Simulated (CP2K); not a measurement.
# C8H18 (2,4-dimethylhexane) at GFN2-xTB

Aim: the energy difference between two shapes of C8H18 (2,4-dimethylhexane) at GFN2-xTB, from 2 runs. 

The results are computed with CP2K 2026.2.

1 further run of the same task is left out (set aside as unsound or not needed).

### 1 Starting point

C8H18: 26 atoms, total charge 0, spin state singlet. As SMILES, `CCC(C)CC(C)C`. The shape is that of a PBE0-D4/def2-TZVP optimisation. This is one conformer, not always the lowest.

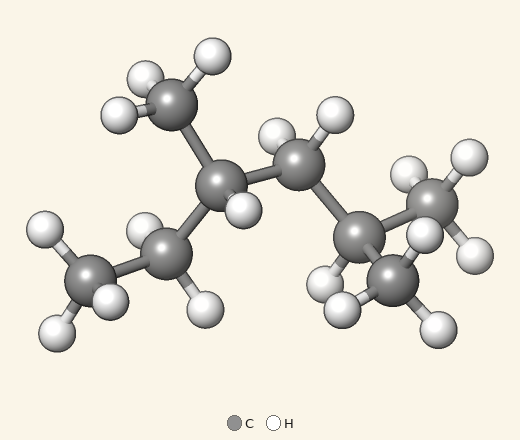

Viewed from a chosen angle; carbon grey, hydrogen white.

### 2 A single-point energy at GFN2-xTB

The input, molecule.xyz:

```xyz
26

C     -0.034400    -2.615700    -1.547600
C     -0.104200    -1.123900    -1.266300
C     -0.588200    -0.764500     0.136500
C     -1.987900    -1.298500     0.409600
C     -0.565800     0.743900     0.377200
C      0.774000     1.459100     0.218600
C      0.600500     2.946300     0.492900
C      1.850700     0.870600     1.118500
H      0.401900    -2.809000    -2.530300
H     -1.020500    -3.084100    -1.531500
H      0.586400    -3.126000    -0.804900
H      0.889800    -0.693500    -1.421800
H     -0.761600    -0.638900    -1.999700
H      0.093500    -1.238700     0.855200
H     -2.326800    -1.009000     1.407700
H     -2.033100    -2.387400     0.350100
H     -2.704200    -0.893600    -0.313100
H     -1.293900     1.212100    -0.298700
H     -0.935000     0.936600     1.393500
H      1.104500     1.353100    -0.821700
H      1.535700     3.491200     0.340200
H      0.282800     3.115100     1.526900
H     -0.156300     3.386400    -0.162100
H      2.066200    -0.172100     0.875000
H      2.784900     1.430700     1.027500
H      1.541100     0.910000     2.168100
```

The input, molecule.inp:

```
&FORCE_EVAL
   METHOD QS
   &DFT
      CHARGE 0
      MULTIPLICITY 1
      ! Quickstep
      &QS
         METHOD XTB
         EPS_DEFAULT 1.0E-10
         &XTB
            GFN_TYPE TBLITE
            &TBLITE
               METHOD GFN2
            &END TBLITE
            CHECK_ATOMIC_CHARGES F
         &END XTB
      &END QS
      &POISSON
         PERIODIC NONE
         POISSON_SOLVER ANALYTIC
      &END POISSON
      &SCF
         SCF_GUESS ATOMIC
         EPS_SCF 1.0E-07
         MAX_SCF 150
         ADDED_MOS 4
         &DIAGONALIZATION
            ALGORITHM STANDARD
         &END DIAGONALIZATION
         &MIXING
            METHOD DIRECT_P_MIXING
            ALPHA 0.4
         &END MIXING
         &SMEAR ON
            METHOD FERMI_DIRAC
            ELECTRONIC_TEMPERATURE [K] 300
         &END SMEAR
      &END SCF
      ! extra output
      &PRINT
         &MOMENTS
            PERIODIC F
            REFERENCE COM
            MAX_MOMENT 1
         &END MOMENTS
         &MO ON
            ENERGIES T
            OCCUPATION_NUMBERS T
            NDIGITS 6
            &EACH
               QS_SCF 0
            &END EACH
            ADD_LAST NUMERIC
         &END MO
         &HIRSHFELD OFF
         &END HIRSHFELD
      &END PRINT
   &END DFT
   ! atoms, cell and kinds
   &SUBSYS
      ! box in angstrom
      &CELL
         ABC [angstrom] 21.5 22.6 20.7
         PERIODIC NONE
      &END CELL
      &TOPOLOGY
         COORD_FILE_NAME molecule.xyz
         COORD_FILE_FORMAT XYZ
         &CENTER_COORDINATES
         &END CENTER_COORDINATES
      &END TOPOLOGY
   &END SUBSYS
&END FORCE_EVAL
&GLOBAL
   PROJECT molecule
   RUN_TYPE ENERGY
   PRINT_LEVEL MEDIUM
&END GLOBAL
```

Run with:

```console
OMP_NUM_THREADS=1 cp2k.psmp -i molecule.inp > molecule.out 2>&1
```

What it wrote:

```text
CP2K| version string:                                       CP2K version 2026.2
[...]
 GLOBAL| Method name                                                        CP2K
[...]
 GLOBAL| Run type                                                         ENERGY
[...]
                             - Atoms:                                         26
[...]
                             - Spherical basis functions:                     50
[...]
 Number of electrons:                                                         50
[...]
  *** SCF run converged in    12 steps ***
[...]
  Fermi energy:                                                 0.02742866374486
[...]
 TB_DIPOLE| Moment [Debye]          0.02654483      -0.00885656       0.02407494
 TB_DIPOLE| Derivative [a.u.]       0.00000000       0.00000000       0.00000000
[...]
 ENERGY| Total FORCE_EVAL ( QS ) energy [hartree]            -26.322618423739247
[...]
```

Wall time 1.1 s (1 thread of Intel Xeon 6975P-C (Granite Rapids), shared host); peak memory 0.19 GiB.

### 3 The distorted shape, same level

The input, molecule.xyz:

```xyz
26

C     -0.021095    -2.568276    -1.518644
C     -0.167883    -1.143010    -1.277267
C     -0.541034    -0.684407     0.124044
C     -1.931201    -1.284557     0.460352
C     -0.598069     0.686191     0.384751
C      0.689899     1.361755     0.153942
C      0.601761     2.944537     0.509873
C      1.888172     0.876066     1.126575
H      0.338099    -2.848983    -2.467136
H     -1.118969    -3.095486    -1.520654
H      0.650805    -3.135717    -0.867461
H      0.933400    -0.649149    -1.515912
H     -0.745104    -0.639701    -2.038560
H      0.144633    -1.243257     0.853244
H     -2.370997    -1.058490     1.354329
H     -1.950937    -2.321791     0.333847
H     -2.720529    -0.885879    -0.276592
H     -1.301546     1.211615    -0.392692
H     -0.905459     0.924525     1.426571
H      1.133291     1.296502    -0.786539
H      1.512540     3.568491     0.294805
H      0.332523     3.065609     1.504645
H     -0.160803     3.375238    -0.114631
H      2.079170    -0.191352     0.795718
H      2.756208     1.408406     0.996301
H      1.521303     0.852547     2.087073
```

The input, mol.inp:

```
&FORCE_EVAL
   METHOD QUICKSTEP
   &DFT
      ! Quickstep
      &QS
         METHOD XTB
         EPS_DEFAULT 1.0E-10
         &XTB
            GFN_TYPE TBLITE
            &TBLITE
               METHOD GFN2
            &END TBLITE
            CHECK_ATOMIC_CHARGES F
         &END XTB
      &END QS
      ! cluster boundary conditions
      &POISSON
         PERIODIC NONE
         POISSON_SOLVER ANALYTIC
      &END POISSON
      ! self-consistent field
      &SCF
         SCF_GUESS ATOMIC
         EPS_SCF 1.0E-07
         MAX_SCF 150
         ADDED_MOS 4
         &DIAGONALIZATION
            ALGORITHM STANDARD
         &END DIAGONALIZATION
         &MIXING
            METHOD DIRECT_P_MIXING
            ALPHA 0.4
         &END MIXING
         &SMEAR ON
            METHOD FERMI_DIRAC
            ELECTRONIC_TEMPERATURE [K] 300
         &END SMEAR
      &END SCF
      &PRINT
         &MOMENTS
            PERIODIC F
            REFERENCE COM
            MAX_MOMENT 1
         &END MOMENTS
         &MO ON
            ENERGIES T
            OCCUPATION_NUMBERS T
            NDIGITS 6
            &EACH
               QS_SCF 0
            &END EACH
            ADD_LAST NUMERIC
         &END MO
         &HIRSHFELD OFF
         &END HIRSHFELD
      &END PRINT
   &END DFT
   ! structure
   &SUBSYS
      ! vacuum box
      &CELL
         ABC 21.5 22.7 20.6
         PERIODIC NONE
      &END CELL
      &TOPOLOGY
         COORD_FILE_NAME molecule.xyz
         COORD_FILE_FORMAT XYZ
         &CENTER_COORDINATES
         &END CENTER_COORDINATES
      &END TOPOLOGY
   &END SUBSYS
&END FORCE_EVAL

&GLOBAL
   PROJECT mol
   RUN_TYPE ENERGY
   PRINT_LEVEL MEDIUM
&END GLOBAL
```

Run with:

```console
OMP_NUM_THREADS=1 cp2k.psmp mol.inp > mol.out
```

What it wrote:

```text
CP2K| version string:                                       CP2K version 2026.2
[...]
 GLOBAL| Method name                                                        CP2K
[...]
 GLOBAL| Run type                                                         ENERGY
[...]
                             - Atoms:                                         26
[...]
                             - Spherical basis functions:                     50
[...]
 Number of electrons:                                                         50
[...]
  *** SCF run converged in    13 steps ***
[...]
  Fermi energy:                                                -0.04548486225350
[...]
 TB_DIPOLE| Moment [Debye]         -0.06614814      -0.12339369       0.13589697
 TB_DIPOLE| Derivative [a.u.]       0.00000000       0.00000000       0.00000000
[...]
 ENERGY| Total FORCE_EVAL ( QS ) energy [hartree]            -26.246065280739490
[...]
```

Wall time 1 s (1 thread of Intel Xeon 6975P-C (Granite Rapids), shared host); peak memory 0.18 GiB.

### 4 Outcome

Level: GFN2-xTB.

```
                                                  quantity         value
                                 first shape: total energy  -26.32262 Eh
    first shape: dipole moment (from atomic charges alone)        0.04 D
                                  first shape: HOMO energy     -11.11 eV
                                  first shape: LUMO energy       1.62 eV
                                first shape: HOMO–LUMO gap      12.73 eV
                             distorted shape: total energy  -26.24607 Eh
distorted shape: dipole moment (from atomic charges alone)        0.20 D
                              distorted shape: HOMO energy     -10.89 eV
                              distorted shape: LUMO energy      -0.36 eV
                            distorted shape: HOMO–LUMO gap      10.53 eV
                    energy change with the atoms displaced      2.083 eV
```

With the atoms displaced the energy rises by 2.08 eV (48 kcal/mol). The first shape isn't relaxed at this level, so the change isn't measured from a minimum. The dipole (first shape) comes from point charges on the atoms alone, without atomic dipoles, so it is partial. The dipole (distorted shape) comes from point charges on the atoms alone, without atomic dipoles, so it is partial.
